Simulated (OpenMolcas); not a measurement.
## GaHCl$_{2}$O: single-point calculation

System: GaHCl$_{2}$O.
Method: CASSCF/def2-SVP (OpenMolcas 26.06).

A bond length was changed on purpose from its optimised value.

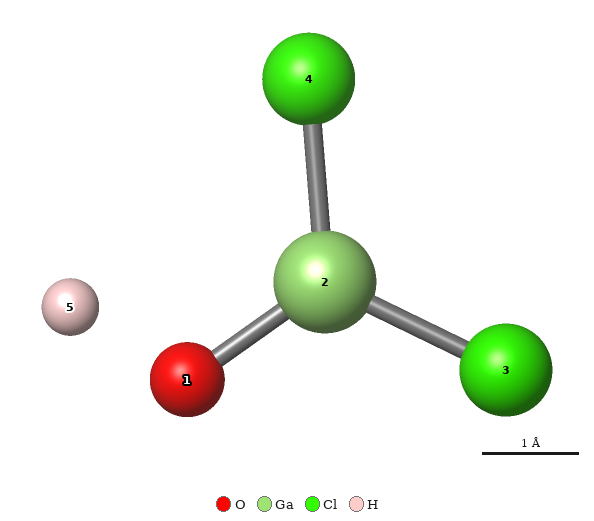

The structure as given in the input (ball-and-stick view, seen on its broad side; atoms are numbered from 1 in the order of the input). Sticks mark near contacts. Bond lengths as drawn: Cl–Ga 2.11 to 2.12 Å and Ga–O 1.76 Å.

Results in brief

- outcome: converged
- total energy: −2917.268158 hartree
- CASSCF energy: −2917.268158 hartree
- basis functions: 87
- hardware: 1 thread of AMD EPYC (Zen 5), 176 GiB of memory available, shared host
- wall time: 13 s
- peak memory: 0.48 GiB

Remarks

Further notes kept with the run: an active orbital turned away from the chosen space.

Input
```
&GATEWAY
BasLib
$CurrDir
Coord
5
angstrom
O        0.589329       1.113215       0.491835
Ga       0.453329      -0.635885       0.302735
Cl       1.834829      -1.876285       1.303635
Cl      -1.073071      -1.477685      -0.909865
H       -0.415200       1.837400      -0.246000
Basis
def2-SVP
Group
NoSym
&SEWARD
&RASSCF
FileOrb
$CurrDir/step1.ScfOrb
Spin
1
Nactel
8 0 0
Inactive
33
Ras2
8
OrbListing
Nothing
OrbAppear
Compact
```

Launch command:
```bash
export MOLCAS_MEM=1860
pymolcas step2.input > step2.log
```

Log
```
--- Start Module: gateway ---

                                              &GATEWAY

                       available to each process: 1.9 GB of memory, 1 thread

 Basis Set     1 Label: O.DEF2-SVP
 Basis set is read from library:.
 basistype.tbl is not found

 Basis Set     2 Label: GA.DEF2-SVP
 Basis set is read from library:.
 basistype.tbl is not found

 Basis Set     3 Label: CL.DEF2-SVP
 Basis set is read from library:.
 basistype.tbl is not found

 Basis Set     4 Label: H.DEF2-SVP
 Basis set is read from library:.
 basistype.tbl is not found

++    Symmetry information:
      ---------------------

                    Character Table for C1

                             E
                    a        1  x, y, xy, Rz, z, xz, Ry, yz, Rx, I
--

++    Basis set information:
      ----------------------

      Basis set label: O.DEF2-SVP.........

      Electronic valence basis set:
      ------------------
      Associated Effective Charge   8.000000 au
      Associated Actual Charge      8.000000 au
      Nuclear Model: Point charge

      Shell  nPrim  nBasis  Cartesian Spherical Contaminant
         s       7       3        X
         p       4       2        X
         d       1       1                 X

      Basis set label: GA.DEF2-SVP.........

      Electronic valence basis set:
      ------------------
      Associated Effective Charge  31.000000 au
      Associated Actual Charge     31.000000 au
      Nuclear Model: Point charge

      Shell  nPrim  nBasis  Cartesian Spherical Contaminant
         s      14       5        X
         p      10       4        X
         d       6       3                 X

      Basis set label: CL.DEF2-SVP.........

      Electronic valence basis set:
      ------------------
      Associated Effective Charge  17.000000 au
      Associated Actual Charge     17.000000 au
      Nuclear Model: Point charge

      Shell  nPrim  nBasis  Cartesian Spherical Contaminant
         s      10       4        X
         p       7       3        X
         d       1       1                 X

      Basis set label: H.DEF2-SVP.........

      Electronic valence basis set:
      ------------------
      Associated Effective Charge   1.000000 au
      Associated Actual Charge      1.000000 au
      Nuclear Model: Point charge

      Shell  nPrim  nBasis  Cartesian Spherical Contaminant
         s       4       2        X
         p       1       1        X
--

++    Molecular structure info:
      -------------------------

                    ************************************************
                    **** Cartesian Coordinates / bohr, angstrom ****
                    ************************************************

     Center  Label                x              y              z                     x              y              z
        1      O1               1.113670       2.103671       0.929433              0.589329       1.113215       0.491835
        2      GA2              0.856668      -1.201648       0.572086              0.453329      -0.635885       0.302735
        3      CL3              3.467324      -3.545665       2.463513              1.834829      -1.876285       1.303635
        4      CL4             -2.027810      -2.792420      -1.719396             -1.073071      -1.477685      -0.909865
        5      H5              -0.784614       3.472183      -0.464873             -0.415200       1.837400      -0.246000

                    ***************************************
                    *    InterNuclear Distances / bohr    *
                    ***************************************

               1 O1            2 GA2           3 CL3           4 CL4           5 H5
    1 O1       0.000000
    2 GA2      3.334500        0.000000
    3 CL3      6.309365        3.985905        0.000000
    4 CL4      6.391941        4.012687        6.946986        0.000000
    5 H5       2.724041        5.061007        8.712325        6.508810        0.000000

                    *******************************************
                    *    InterNuclear Distances / angstrom    *
                    *******************************************

               1 O1            2 GA2           3 CL3           4 CL4           5 H5
    1 O1       0.000000
    2 GA2      1.764541        0.000000
    3 CL3      3.338772        2.109250        0.000000
    4 CL4      3.382469        2.123422        3.676186        0.000000
    5 H5       1.441500        2.678169        4.610364        3.444314        0.000000
--

            Nuclear Potential Energy            435.98134092 au

--- Stop Module: gateway /rc=_RC_ALL_IS_WELL_ ---

--- Start Module: seward ---

                                              &SEWARD

                       available to each process: 1.9 GB of memory, 1 thread

               SEWARD will generate:
                  Multipole Moment integrals up to order  2
                  Kinetic Energy integrals
                  Nuclear Attraction integrals (point charge)
                  One-Electron Hamiltonian integrals
                  Velocity integrals
                  Orbital angular momentum around (  0.8110  -1.7150   0.5123 )
                  Velocity quadrupole around (  0.8110  -1.7150   0.5123 )
                  Two-Electron Repulsion integrals

                   Integrals are discarded if absolute value <: 1.00E-14
                   Integral cutoff threshold is set to       <: 1.00E-16

            Nuclear Potential Energy            435.98134092 au

      Basis set specifications :
      Symmetry species         a
      Basis functions           87

--- Stop Module: seward /rc=_RC_ALL_IS_WELL_ ---
--- Module seward spent 1 second ---

--- Start Module: rasscf ---

                                              &RASSCF

                       available to each process: 1.9 GB of memory, 1 thread

      Header of the ONEINT file:
      --------------------------

      OrdInt status: non-squared

      Cartesian coordinates in angstrom:
      -----------------------------------------------------
      No.  Label        X            Y            Z
      -----------------------------------------------------
       1   O1         0.58932900   1.11321500   0.49183500
       2   GA2        0.45332900  -0.63588500   0.30273500
       3   CL3        1.83482900  -1.87628500   1.30363500
       4   CL4       -1.07307100  -1.47768500  -0.90986500
       5   H5        -0.41520000   1.83740000  -0.24600000
      -----------------------------------------------------
      Nuclear repulsion energy =  435.98134092

++    Wave function specifications:
      -----------------------------

      Number of closed shell electrons          66
      Number of electrons in active shells       8
      Max number of holes in RAS1 space          0
      Max nr of electrons in RAS3 space          0
      Number of inactive orbitals               33
      Number of active orbitals                  8
      Number of secondary orbitals              46
      Spin quantum number                      0.0
      State symmetry                             1
--

++    Orbital specifications:
      -----------------------

      Symmetry species                           1
                                                 a
      Frozen orbitals                            0
      Inactive orbitals                         33
      Active orbitals                            8
      RAS1 orbitals                              0
      RAS2 orbitals                              8
      RAS3 orbitals                              0
      Secondary orbitals                        46
      Deleted orbitals                           0
      Number of basis functions                 87
--

++    CI expansion specifications:
      ----------------------------

      Number of CSFs                          1764
      Number of spin combinations             2485
      Number of determinants                  4900
      Number of root(s) required                 1
      Root chosen for geometry opt.              1
      CI root used                               1

      highest root included in the CI            1
      max. size of the explicit Hamiltonian    200
--

++    Optimization specifications:
      ----------------------------

      RASSCF algorithm: Conventional
      Maximum number of macro iterations       200
      Maximum number of SX iterations          100
      Threshold for RASSCF energy            1.000E-08
      Threshold for max MO rotation          1.000E-01
      Threshold for max BLB element          1.000E-04
      Level shift parameter                  5.000E-01
      Make Quasi-Newton update
--

      The MO-coefficients are taken from the file:
      step1.ScfOrb
      Title: SCF orbitals

      Total molecular charge    0.00

      ************************************************************************************************************************
      *                                            Wave function control section                                             *
      ************************************************************************************************************************

                                         RASSCF iterations: Energy and convergence statistics
                                         ----------------------------------------------------

          iter iter root      energy       change     param      element    value   shift minimum  type update hh:mm:ss
 Nr of preliminary CI iterations:   1
 ###############################################################################
 ###    WARNING: Large orbital rotation.                                     ###
 ###############################################################################
      Molecular orbital  38 of symmetry 1 MO space 2  weight is    0.424576
      Total energies have been shifted. Add                -2000.00 au
        1   1   18    1  -917.14266089    0.00E+00   4.81E-01*  32  39 1  3.96E-03*  0.00   0.00    SX    NO    0:00:00
        2   4   23    1  -917.15460272   -1.19E-02* -3.01E-01*  32  39 1  1.06E-02*  0.00   0.00    SX    NO    0:00:00
        3   3   22    1  -917.16010582   -5.50E-03*  2.30E-01*  31  38 1 -5.46E-03*  0.00   0.00    SX    NO    0:00:00
        4   4   29    1  -917.16600376   -5.90E-03*  3.38E-01*  34  68 1 -7.19E-03*  0.00   0.00    SX    NO    0:00:00
        5   4   19    1  -917.17890637   -1.29E-02*  1.58E-01*  34  68 1 -1.60E-02*  0.00   2.50    LS   YES    0:00:00
        6   3   22    1  -917.18507153   -6.17E-03* -1.80E-01*  34  68 1 -1.89E-02*  0.00   2.41    QN   YES    0:00:00
        7   4   75    1  -917.19373583   -8.66E-03* -1.52E-01*  34  68 1 -1.68E-02*  0.00   2.01    QN   YES    0:00:00
        8   4   13    1  -917.20148454   -7.75E-03* -1.82E-01*  32  39 1 -1.65E-02*  0.00   2.32    QN   YES    0:00:00
 ###############################################################################
 ###    WARNING: Large orbital rotation.                                     ###
 ###############################################################################
      Molecular orbital  36 of symmetry 1 MO space 2  weight is    0.376760
        9   4  101    1  -917.20993897   -8.45E-03*  5.58E-01*  32  39 1 -2.12E-02*  0.00   2.32    QN   YES    0:00:00
       10   5   13    1  -917.26062405   -5.07E-02*  9.09E-02   37  73 1 -2.31E-02*  0.00   0.00    SX    NO    0:00:00
       11   3   14    1  -917.26580020   -5.18E-03*  4.97E-02   37  73 1 -8.27E-03*  0.00   1.36    QN   YES    0:00:00
       12   4   14    1  -917.26699437   -1.19E-03*  3.71E-02   34  68 1  1.72E-03*  0.00   1.50    QN   YES    0:00:00
       13   4   13    1  -917.26739785   -4.03E-04*  2.83E-02   37  73 1  1.59E-03*  0.00   1.43    QN   YES    0:00:00
       14   4   13    1  -917.26757505   -1.77E-04* -2.98E-02   37  73 1  1.70E-03*  0.00   1.67    QN   YES    0:00:00
       15   4   13    1  -917.26771423   -1.39E-04*  3.27E-02   37  42 1  9.49E-04*  0.00   1.81    QN   YES    0:00:00
       16   4   13    1  -917.26783791   -1.24E-04*  3.42E-02   34  68 1 -1.04E-03*  0.00   1.93    QN   YES    0:00:00
       17   4   13    1  -917.26795295   -1.15E-04*  2.83E-02   34  68 1 -9.61E-04*  0.00   1.86    QN   YES    0:00:00
       18   4   13    1  -917.26804621   -9.33E-05* -2.08E-02   37  73 1 -9.48E-04*  0.00   1.72    QN   YES    0:00:00
       19   4   13    1  -917.26810474   -5.85E-05* -1.32E-02   37  73 1 -6.24E-04*  0.00   1.55    QN   YES    0:00:00
       20   4   12    1  -917.26813128   -2.65E-05*  8.36E-03   24  80 1 -3.61E-04*  0.00   1.52    QN   YES    0:00:00
       21   4   12    1  -917.26814345   -1.22E-05*  6.30E-03   34  68 1  2.85E-04*  0.00   1.53    QN   YES    0:00:00
       22   4   11    1  -917.26815028   -6.83E-06*  5.05E-03   37  73 1  1.69E-04*  0.00   1.55    QN   YES    0:00:00
       23   4   11    1  -917.26815398   -3.70E-06* -4.61E-03   36  68 1  1.18E-04*  0.00   1.51    QN   YES    0:00:00
       24   4   11    1  -917.26815581   -1.83E-06* -4.15E-03   34  68 1 -9.80E-05   0.00   1.61    QN   YES    0:00:00
       25   4   10    1  -917.26815685   -1.04E-06*  3.46E-03   34  68 1 -8.26E-05   0.00   1.65    QN   YES    0:00:00
       26   4   10    1  -917.26815749   -6.40E-07*  2.64E-03   37  50 1  6.25E-05   0.00   1.63    QN   YES    0:00:00
       27   4   10    1  -917.26815788   -3.82E-07*  1.55E-03   36  68 1 -4.28E-05   0.00   1.59    QN   YES    0:00:00
       28   3    9    1  -917.26815808   -2.01E-07*  7.34E-04   26  41 1 -3.49E-05   0.00   1.55    QN   YES    0:00:00
       29   3    8    1  -917.26815817   -9.45E-08* -5.04E-04   26  41 1 -2.60E-05   0.00   1.53    QN   YES    0:00:00
       30   3    8    1  -917.26815821   -4.33E-08* -3.62E-04   37  50 1 -1.67E-05   0.00   1.55    QN   YES    0:00:00
       31   3    8    1  -917.26815824   -2.10E-08* -2.96E-04   36  68 1  1.35E-05   0.00   1.56    QN   YES    0:00:00
       32   3    8    1  -917.26815825   -1.06E-08* -2.35E-04   34  68 1 -7.76E-06   0.00   1.60    QN   YES    0:00:00
       33   2    7    1  -917.26815825   -6.20E-09   2.76E-04   37  50 1  5.66E-06   0.00   1.74    QN   YES    0:00:00
      Convergence after 33 iterations
       34   2    7    1  -917.26815826   -5.60E-09   2.76E-04   37  50 1  5.21E-06   0.00   1.74    QN   YES    0:00:00

      ************************************************************************************************************************
                                                      Wave function printout:
                       occupation of active orbitals, and spin coupling of open shells (u,d: Spin up or down)
      ************************************************************************************************************************

      Note: transformation to natural orbitals
      has been made, which may change the order of the CSFs.

      printout of CI-coefficients larger than  0.05 for root  1
      energy=   -2917.268158
      conf/sym  11111111     Coeff  Weight
             1  22220000  -0.96245 0.92631
            27  22200002   0.18126 0.03285
            44  2u2du00d   0.06158 0.00379
            55  u22d0u0d   0.05948 0.00354
            63  22020020   0.05985 0.00358
            88  20222000   0.07561 0.00572
            99  ud22ud00   0.06397 0.00409
           110  02220200   0.06756 0.00456
           134  u22u0d0d  -0.05173 0.00268
           148  uu22dd00   0.05805 0.00337

      Natural orbitals and occupation numbers for root  1
      sym 1:   1.973156   1.969820   1.986784   1.917847   0.031593   0.025969   0.011701   0.083130

      ************************************************************************************************************************
      *                                                    Final results                                                     *
      ************************************************************************************************************************

++    Final optimization conditions:
      ------------------------------

      Average CI energy                           -2917.26815826
      RASSCF energy for state  1                  -2917.26815826
      Super-CI energy                                -0.00000000
      RASSCF energy change                            0.00000000
      Max change in MO coefficients              -3.176E-04
      Max non-diagonal density matrix element     2.764E-04
      Maximum BLB matrix element                  5.208E-06
      (orbital pair  37,  50 in symmetry   1)
      Norm of electronic gradient            2.128E-05
--

      Final state energy(ies):
      ------------------------

::    RASSCF root number  1 Total energy:  -2917.26815826
      Von Neumann Entropy (Root   1) =  0.51839

      Mulliken population analysis for root number:  1
      -----------------------------------------------

++    Molecular charges:
      ------------------

      Mulliken charges per centre
      ---------------------------

                O1      GA2     CL3     CL4     H5
      Total    8.5693 30.0306 17.3237 17.3324  0.7440

      N-E     -0.5693  0.9694 -0.3237 -0.3324  0.2560

      Total electronic charge=   74.000000

      Total            charge=   -0.000000
--

      Expectation values of various properties for root number:  1
      -----------------------------------------------------------

++    Molecular properties:
      ---------------------

      Charge (e):
                      =   -0.0000
      Dipole Moment (debye):
      Origin of the operator (angstrom)=    0.4292   -0.9075    0.2711
                   X= -1.1518E+00               Y=  1.4109E+00               Z= -8.1838E-01           Total=  1.9967E+00
      Quadrupole Moment (debye*angstrom):
      Origin of the operator (angstrom)=    0.4292   -0.9075    0.2711
                  XX= -4.8387E+01              XY= -3.6697E+00              XZ= -3.2623E+00              YY= -4.7294E+01
                  YZ= -2.9656E+00              ZZ= -4.7013E+01
      In traceless form (debye*angstrom)
                  XX= -1.2331E+00              XY= -5.5045E+00              XZ= -4.8934E+00              YY=  4.0560E-01
                  YZ= -4.4484E+00              ZZ=  8.2750E-01
--

      Average orbitals are written to the RASORB file
      Natural orbitals for root   1 are written to the RASORB.1 file
      Spin density orbitals for root   1 are written to the SPDORB.1 file

--- Stop Module: rasscf /rc=_RC_ALL_IS_WELL_ ---
--- Module rasscf spent 10 seconds ---

.##################.
.# Happy landing! #.
.##################.

    Timing: Wall=12.15 User=10.23 System=1.91
```
